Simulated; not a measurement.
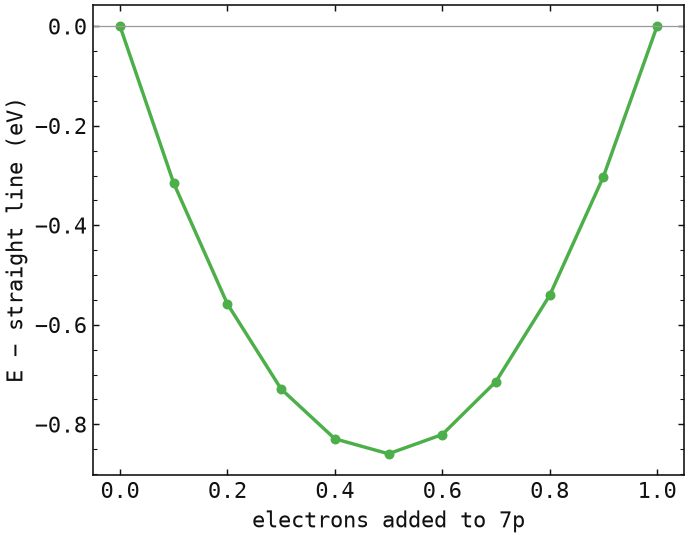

All numbers are computed, not measured: Dirac Kohn-Sham, PBE, spin-unpolarised, spherical densities, finite nucleus (the in-house radial solver). The occupation of the 7p shell is varied from Lv⁺ ([Rn] 5f14 6d10 7s2 7p3 (open shells shared over both j by 2j + 1)) to Lv ([Rn] 5f14 6d10 7s2 7p4 (open shells shared over both j by 2j + 1)), with spherical fractional occupations. The plot shows the total energy less the straight line between the end points.

> Describe the curve.

The curve is convex (below the straight line), with the largest deviation among the points computed, −0.86 eV, at 0.5. The end points differ by 9.53 eV, the energy to take the electron out. Convexity is the mark of the delocalisation error, which puts fractional charges too low; for p, d and f shells the spherical spreading of the fraction adds to it.

Time and hardware: 11 timed runs behind this took 0.27 to 0.28 s of wall time each (median 0.28 s), on one thread (processor not recorded).
